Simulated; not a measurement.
# C2H4F2 (1,1-difluoroethane) at 3 levels

We compute a comparison of 3 runs (PBE/6-311+G**, SVWN5/6-311+G**, wB97M-V/6-311+G**) of C2H4F2 (1,1-difluoroethane). 

The results are computed with an electronic-structure code.

55 further runs of the same task are left out: 55 set aside as unsound or not needed.

### Step 1. The system as given

The species is C2H4F2 (8 atoms), meant as a singlet with charge 0. As SMILES, `CC(F)F`. The C2–H8 distance was set to 1.643 Å, away from the relaxed value. At this shape a bond of the SMILES string is far longer than usual.

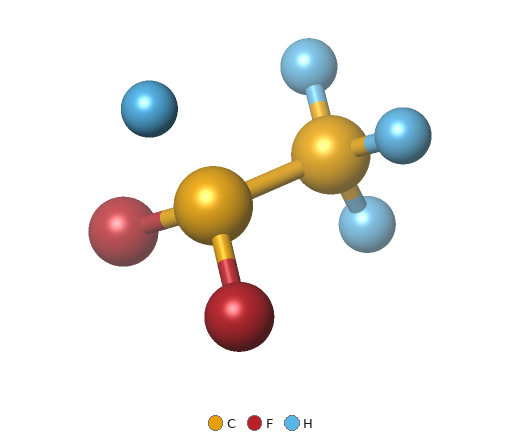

Viewed from a chosen angle; carbon amber, fluorine red, hydrogen blue.

### Step 2. The energy at PBE/6-311+G(d,p) (run 1)

File run.yaml:

```yaml
basis:
  gaussian:
    orbitals: 6-311+G_st__st_.json
crystal:
  periodic: [false, false, false]
  atoms:
    - {symbol: C, position_ang: [0.480309, 0.986682, -0.145536]}
    - {symbol: C, position_ang: [0.425009, -0.509118, -0.177036]}
    - {symbol: F, position_ang: [1.402509, -1.034318, 0.610264]}
    - {symbol: F, position_ang: [0.645209, -0.963018, -1.440736]}
    - {symbol: H, position_ang: [1.458409, 1.320982, -0.494236]}
    - {symbol: H, position_ang: [0.319809, 1.341882, 0.872964]}
    - {symbol: H, position_ang: [-0.293991, 1.399682, -0.792836]}
    - {symbol: H, position_ang: [-1.006100, -1.136400, 0.329500]}
hamiltonian:
  xc: pbe
accuracy: high
output:
  orbitals: {seedname: orbitals}
```

The basis set 6-311+G** is read from a file made from the Basis Set Exchange's data (not shown).

The run is started by

```console
$ dft run run.yaml --threads 1 --pin off --max-ram 3480MiB --events-out events.jsonl --progress --plain --runs-dir runs
```

Standard output:

```text
Warning: RAYON_NUM_THREADS=1 ignored (pool sized by the plan → 1); use --threads N
Functional definition: PBE
  name "PBE"
  parameter kappa = 0.804
  parameter beta = 0.06672455060314922
  exchange = pbe_x(kappa = kappa, mu = beta*pi^2/3)
  correlation = pbe_c(beta = beta)
2228 factors; integrals over basis functions are off by at most 3.8e-9 eV
mean field evaluation 1: about -7557.5096 eV, gradient 6.2e1 eV
mean field evaluation 2: about -7545.0638 eV, gradient 8.9e1 eV
mean field evaluation 4: about -7565.5687 eV, gradient 8.8e0 eV
mean field evaluation 8: about -7565.7473 eV, gradient 2.0e-1 eV
mean field evaluation 16: about -7565.7474 eV, gradient 2.9e-6 eV
mean field -7565.74738504 eV, -278.0360881526 hartree, gradient 3.5e-8 eV, S^2 0.000000; 0 other end points of the search recorded, 0 dependent functions left out
reference -7565.74739061 eV, -278.0360883572 hartree; 17, 17 occupied and 95, 95 virtual orbitals, 2228 factors
Total energy: -7565.74739061 eV, -278.0360883572 hartree
```

Wall time 7.8 s (1 thread of Arm Neoverse V1, shared host); peak memory 0.3 GiB.

### Step 3. The energy at SVWN5/6-311+G(d,p) (run 2)

File input.yaml:

```yaml
crystal:
  periodic: [false, false, false]
  atoms:
    - {symbol: C, position_ang: [0.480309, 0.986682, -0.145536]}
    - {symbol: C, position_ang: [0.425009, -0.509118, -0.177036]}
    - {symbol: F, position_ang: [1.402509, -1.034318, 0.610264]}
    - {symbol: F, position_ang: [0.645209, -0.963018, -1.440736]}
    - {symbol: H, position_ang: [1.458409, 1.320982, -0.494236]}
    - {symbol: H, position_ang: [0.319809, 1.341882, 0.872964]}
    - {symbol: H, position_ang: [-0.293991, 1.399682, -0.792836]}
    - {symbol: H, position_ang: [-1.006100, -1.136400, 0.329500]}
basis:
  gaussian:
    orbitals: 6-311+G_st__st_.json
hamiltonian:
  xc: {name: SVWN5}
accuracy: high
output: {orbitals: {seedname: orbitals}}
```

The basis set 6-311+G** is read from a file made from the Basis Set Exchange's data (not shown).

The run is started by

```console
$ dft run input.yaml --threads 1 --pin off --max-ram 3480MiB --events-out events.jsonl --progress --plain --runs-dir runs
```

Standard output:

```text
Warning: RAYON_NUM_THREADS=1 ignored (pool sized by the plan → 1); use --threads N
Functional definition: SVWN5
  name "SVWN5"
  exchange = slater_x
  correlation = vwn5_c
2228 factors; integrals over basis functions are off by at most 3.8e-9 eV
mean field evaluation 1: about -7510.4200 eV, gradient 6.4e1 eV
mean field evaluation 2: about -7496.4619 eV, gradient 9.2e1 eV
mean field evaluation 4: about -7519.1430 eV, gradient 1.0e1 eV
mean field evaluation 8: about -7519.3822 eV, gradient 2.3e-1 eV
mean field evaluation 16: about -7519.3823 eV, gradient 4.0e-6 eV
mean field -7519.38233183 eV, -276.3322038743 hartree, gradient 5.8e-8 eV, S^2 0.000000; 0 other end points of the search recorded, 0 dependent functions left out
reference -7519.38233730 eV, -276.3322040753 hartree; 17, 17 occupied and 95, 95 virtual orbitals, 2228 factors
Total energy: -7519.38233730 eV, -276.3322040753 hartree
```

Run time: 5.7 s. Hardware: 1 thread of Arm Neoverse V1, shared host; peak memory 0.29 GiB.

### Step 4. The energy at wB97M-V/6-311+G(d,p) (run 3)

run.yaml: that of step 2 with these lines changed.

```diff
@@ -1,4 +1 @@
-basis:
-  gaussian:
-    orbitals: 6-311+G_st__st_.json
 crystal:
@@ -14,6 +11,8 @@
     - {symbol: H, position_ang: [-1.006100, -1.136400, 0.329500]}
+basis:
+  gaussian:
+    orbitals: 6-311+G_st__st_.json
 hamiltonian:
-  xc: pbe
+  xc: {name: wB97M-V}
+output: {orbitals: {seedname: orbitals}}
 accuracy: high
-output:
-  orbitals: {seedname: orbitals}
```

The basis set 6-311+G** is read from a file made from the Basis Set Exchange's data (not shown).

The run is started by

```console
$ dft run run.yaml --threads 1 --pin off --max-ram 3480MiB --events-out events.jsonl --progress --plain --runs-dir runs
```

Standard output:

```text
Warning: RAYON_NUM_THREADS=1 ignored (pool sized by the plan → 1); use --threads N
Functional definition: wB97M-V
  name "wB97M-V"
  parameter omega = 0.3/bohr
  parameter cx = 0.15
  parameter cx01 = 1.007
  parameter cx10 = 0.259
  parameter css00 = 0.443
  parameter css04 = -1.437
  parameter css10 = -4.535
  parameter css20 = -3.390
  parameter css43 = 4.278
  parameter cos00 = 1.000
  parameter cos10 = 1.358
  parameter cos20 = 2.924
  parameter cos21 = -8.812
  parameter cos60 = -1.390
  parameter cos61 = 9.142
  parameter b = 6.0
  parameter c = 0.01
  gx(w, u) = 1 - cx + cx01*u + cx10*w
  gss(w, u) = css00 + css04*u^4 + css10*w + css20*w^2 + css43*w^4*u^3
  gos(w, u) = cos00 + cos10*w + (cos20 + cos21*u)*w^2 + (cos60 + cos61*u)*w^6
  exchange = spin_sum(e_x_unif_sr(omega)*gx(b97_w, b97_u_x)) + cx*exact_x_sr(omega) + exact_x_lr(omega)
  correlation = spin_sum(e_c_pw_mod_same_spin*gss(b97_w, b97_u_same))
      + integral(e_c_pw_mod_opposite_spin*gos(b97_w_opposite, b97_u_opposite)) + vv10(b, c)
2228 factors; integrals over basis functions are off by at most 3.8e-9 eV
385 factors; integrals over basis functions are off by at most 2.6e-9 eV
mean field evaluation 1: about -7567.4734 eV, gradient 4.3e1 eV
mean field evaluation 2: about -7568.7194 eV, gradient 3.9e1 eV
mean field evaluation 4: about -7570.9271 eV, gradient 1.5e0 eV
mean field evaluation 8: about -7571.0249 eV, gradient 1.0e-1 eV
mean field evaluation 16: about -7571.0249 eV, gradient 2.2e-5 eV
mean field -7571.02491909 eV, -278.2300339515 hartree, gradient 2.7e-8 eV, S^2 0.000000; 0 other end points of the search recorded, 0 dependent functions left out
reference -7571.02492626 eV, -278.2300342150 hartree; 17, 17 occupied and 95, 95 virtual orbitals, 2228 factors
Total energy: -7571.02492626 eV, -278.2300342150 hartree
```

It took 72 s on 1 thread of Arm Neoverse V1, shared host; peak memory 0.62 GiB.

### Step 5. Overview of the runs

```csv
run,level,energy (Eh),HOMO energy (eV),LUMO energy (eV),HOMO–LUMO gap (eV),wall time
1,PBE/6-311+G**,-278.036088,-7.37,-1.73,5.64,7.8 s
2,SVWN5/6-311+G**,-276.332204,-7.46,-1.83,5.63,5.7 s
3,wB97M-V/6-311+G**,-278.230034,-11.02,0.83,11.86,72 s
```

### Step 6. Outcome

| quantity | value |
| --- | --- |
| run 3: total energy | -278.23003 Eh |
| run 3: HOMO energy | -11.02 eV |
| run 3: LUMO energy | 0.83 eV |
| run 3: HOMO–LUMO gap | 11.86 eV |

The HOMO–LUMO gap runs from 5.63 eV (SVWN5/6-311+G**) to 11.86 eV (wB97M-V/6-311+G**). Totals of different functionals can't be ranked against each other. All runs together took 86 s, the longest 72 s.
